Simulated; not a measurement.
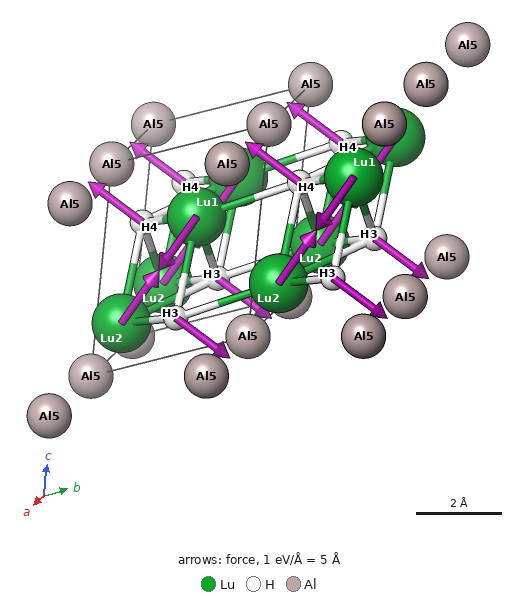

Starting geometry of solid Lu2AlH2 (a generated structure, set up in Immm) with the computed forces as purple arrows. Style: ball-and-stick. Shown: the cell of the calculation, repeated 2 × 2 × 1 with one cell outlined, slightly off an axis.

The start is a swapped structure.

Computed with DFT, PAW plane waves, r2SCAN. (plane-wave cutoff 500 eV; k-point mesh 6 × 6 × 6; occupations fermi dirac; smearing width 0.1 eV; no spin polarisation; atoms relaxed in a fixed cell; at most 40 steps)

**What follows when this structure is relaxed?**

It isn't relaxed: the largest force vector, on Lu atoms, is 0.34 eV/Å. The final displacements follow the starting forces only in part (cosine between the two patterns 0.56). After 6 accepted moves (7 points after the start) the energy has fallen by 37.9 meV per atom. Largest force component: 0.34 eV/Å at the start, 0.0032 eV/Å at the end. The line search rejected the trial step at point 4 of the run, counted from 0. The largest moves, 0.42 Å, are those of H3 and H4. H4 goes along [1 −1 1]. Largest moves by element: H 0.42 Å, Lu 0.07 Å. Al stays in place. The cell doesn't change. Among the contacts that change: Lu1–H3 2.722 → 2.447 Å, Lu1–H3 (another image) 2.720 → 2.957 Å, Lu1–Lu2 3.300 → 3.446 Å, Lu1–Al5 2.923 → 2.867 Å. Bond angles that change, for instance: Lu1–H3–Lu2 112.1° → 126.4°. The space group stays Immm (No. 71). The run took 81 s on 2 threads of Intel(R) Xeon(R) Platinum 8488C (Sapphire Rapids), with other jobs on the host, peak memory 0.77 GiB.
